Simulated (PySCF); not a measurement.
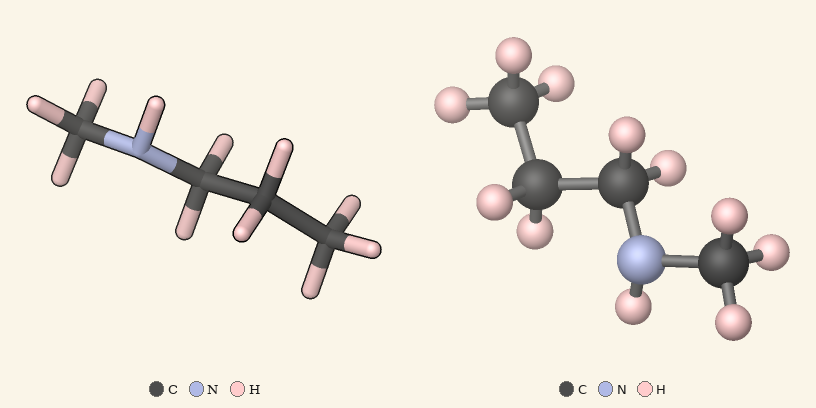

The same structure drawn twice, from different directions.

Computed geometry: GFN2-xTB optimisation. No frequency run is at hand to confirm it as a minimum.

Which formula does it have?

Answer. C4H11N, 16 atoms: 4 carbon, 11 hydrogen and 1 nitrogen.

Describe its rings.

Answer. It has no ring.

How many bonds of each kind are drawn?

Answer. 10 C–H, 2 C–C, 2 C–N, 1 N–H.

What is its SMILES?

Answer. CCCNC

The parts below concern this one geometry. Atoms keep their numbers from picture to picture.

Geometry

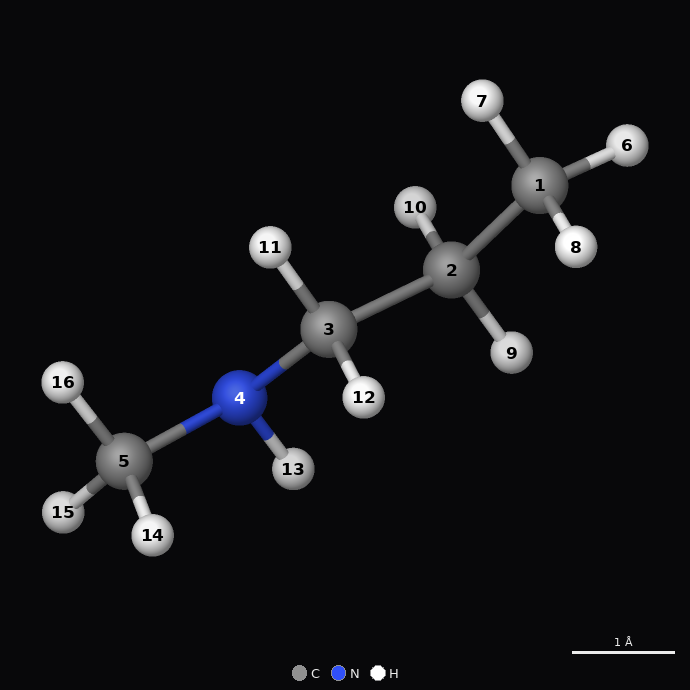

The atoms are numbered. No frequency run is at hand to confirm it as a minimum.

What are the angles C1–C2–C3, C1–C2–H10, C2–C1–H6, C2–C1–H7, C2–C1–H8, C2–C3–N4, C3–C2–H10, C3–N4–C5, C3–N4–H13, N4–C5–H14, N4–C5–H15, N4–C5–H16?

```json
{"angle": "C1–C2–C3", "degrees": "111.8"}
{"angle": "C1–C2–H10", "degrees": "110.0"}
{"angle": "C2–C1–H6", "degrees": "110.6"}
{"angle": "C2–C1–H7", "degrees": "110.5"}
{"angle": "C2–C1–H8", "degrees": "110.6"}
{"angle": "C2–C3–N4", "degrees": "110.6"}
{"angle": "C3–C2–H10", "degrees": "108.5"}
{"angle": "C3–N4–C5", "degrees": "113.0"}
{"angle": "C3–N4–H13", "degrees": "109.3"}
{"angle": "N4–C5–H14", "degrees": "113.5"}
{"angle": "N4–C5–H15", "degrees": "109.0"}
{"angle": "N4–C5–H16", "degrees": "108.6"}
```

Bond orders

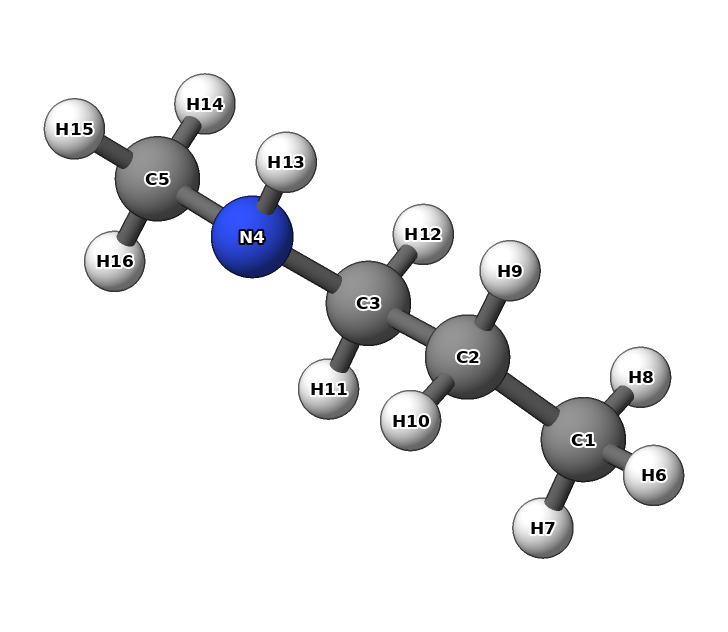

The thickness of each stick grows with its Mayer bond order. No frequency run is at hand to confirm it as a minimum. Method: PBE0/pcSseg-1 (PySCF 2.14.0).

List the Mayer bond orders of C1–C2, C2–C3, C3–N4, N4–C5 (bonds between heavy atoms, one of each equivalent set).

| bond | Mayer order | length (Å) |
| --- | --- | --- |
| C1–C2 | 1.06 | 1.523 |
| C2–C3 | 1.03 | 1.525 |
| C3–N4 | 0.98 | 1.451 |
| N4–C5 | 1.00 | 1.447 |

NMR shielding

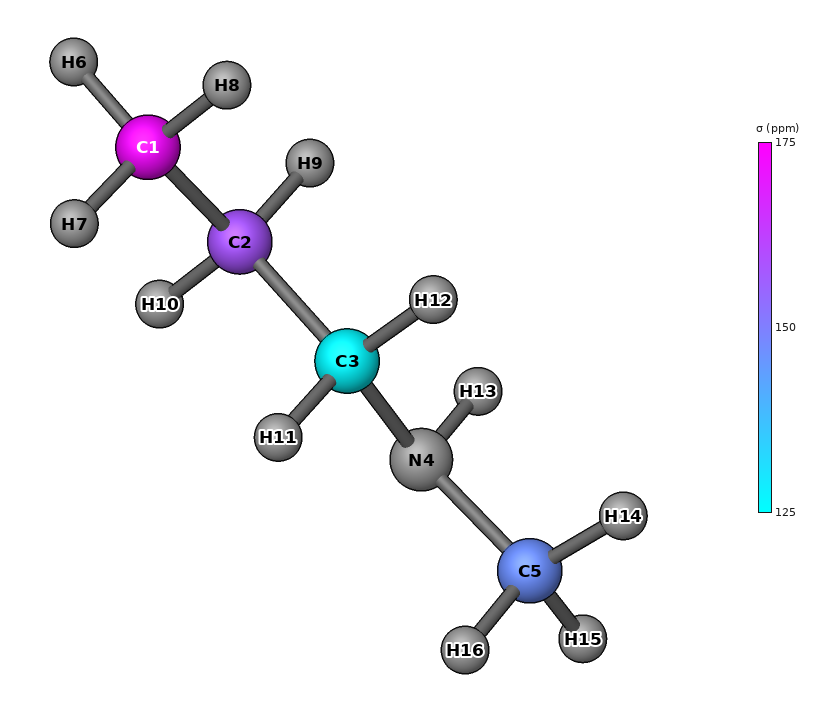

Atoms are coloured by their isotropic NMR shieldings (C only, the others grey). No frequency run is at hand to confirm it as a minimum. Properties computed with GIAO PBE0/pcSseg-1 NMR shielding, non-relativistic, gas phase (PySCF 2.14.0).

Give the isotropic NMR shieldings of the C atoms atom by atom.

```csv
atom,σ (ppm)
C1,172.7
C2,158.1
C3,126.4
C5,146.5
```

Electronic properties

No frequency run is at hand to confirm it as a minimum. Level of theory: PBE0/pcSseg-1, gas phase (PySCF 2.14.0).

Computed properties:

- dipole moment: 0.96 D
- HOMO energy (Kohn–Sham orbital): −6.28 eV
- LUMO energy (Kohn–Sham orbital): 1.57 eV
- HOMO–LUMO gap: 7.84 eV

Time and hardware: the PBE0/pcSseg-1 NMR shielding run behind this (16 atoms in its input) needed 14 s of wall time on one thread of Intel Xeon at 2.3 GHz, with a peak memory of 0.76 GiB. The host was shared with other jobs, which can slow a run.
